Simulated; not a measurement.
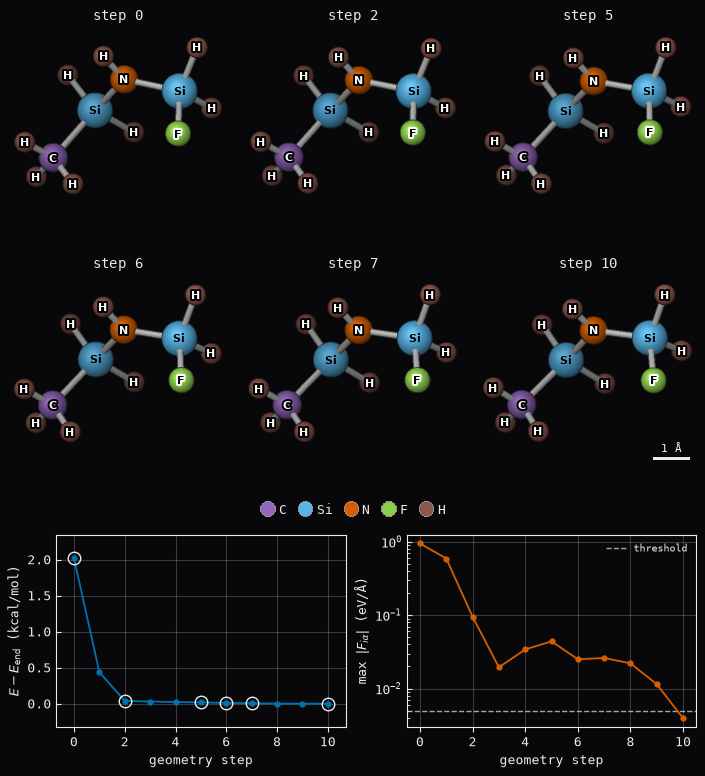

Frames of a relaxation of CH$_{8}$FNSi$_{2}$, marked on the history of the run. A ball-and-stick model, seen from a free direction.

The start comes from PBE-D4/def2-SVP.

The calculation used RKS PBE0-D4/def2-TZVP.

The input:
```yaml
crystal:
  periodic: [false, false, false]
  atoms:
    - {symbol: C, position_ang: [-1.771459, 1.051202, 0.519025]}
    - {symbol: Si, position_ang: [0.032346, 0.673362, 0.917092]}
    - {symbol: N, position_ang: [0.578696, -0.872342, 0.256673]}
    - {symbol: Si, position_ang: [1.388900, -1.152986, -1.247574]}
    - {symbol: F, position_ang: [0.345682, -1.229279, -2.518114]}
    - {symbol: H, position_ang: [-1.929886, 1.069223, -0.578456]}
    - {symbol: H, position_ang: [-2.446183, 0.283384, 0.950649]}
    - {symbol: H, position_ang: [-2.069284, 2.037245, 0.932030]}
    - {symbol: H, position_ang: [0.225554, 0.655960, 2.412054]}
    - {symbol: H, position_ang: [0.929663, 1.714855, 0.305897]}
    - {symbol: H, position_ang: [0.214599, -1.710529, 0.722593]}
    - {symbol: H, position_ang: [2.081505, -2.481738, -1.189561]}
    - {symbol: H, position_ang: [2.305267, 0.000345, -1.517109]}
basis:
  gaussian: {orbitals: def2-TZVP}
hamiltonian: {xc: pbe0, dispersion: d4}
relax: {f_tol: 0.005, max_steps: 150}
```

Run as
```bash
dft run in.yaml --threads 4 --pin off --events-out ev --progress --plain --max-ram 10444MiB
```

### What happens along the run?

The energy falls by 2.02 kcal/mol in 10 geometry steps. The largest force component goes from 0.95 to 0.0039 eV/Å. F5 moves most after the best rigid fit: 0.19 Å. By element the largest moves are F 0.19 Å, H 0.16 Å, N 0.10 Å, Si 0.07 Å, C 0.06 Å. Near-neighbour distances that change, for instance: Si4–F5 1.646 → 1.604 Å, Si2–N3 1.767 → 1.738 Å, N3–Si4 1.731 → 1.704 Å, C1–Si2 1.885 → 1.864 Å. Cost: 47 s on 4 threads of Arm Neoverse V1, on a shared host. From step 0 to 2: F5 moves most (0.05 Å), energy −1.98 kcal/mol. From step 2 to 5: F5 moves most (0.06 Å), energy −0.02 kcal/mol. From step 5 to 6: F5 moves most (0.04 Å), energy −0.01 kcal/mol. From step 6 to 7: F and H atoms move most (0.03 Å), energy 0.00 kcal/mol. From step 7 to 10: H13 moves most (0.05 Å), energy −0.01 kcal/mol.

```tsv
step	E − E(0), kcal/mol	largest force component, eV/Å
0	0.00	0.9484
1	-1.58	0.5919
2	-1.98	0.0953
3	-1.99	0.0195
4	-2.00	0.0340
5	-2.00	0.0439
6	-2.01	0.0251
7	-2.01	0.0261
8	-2.02	0.0220
9	-2.02	0.0114
10	-2.02	0.0039
```
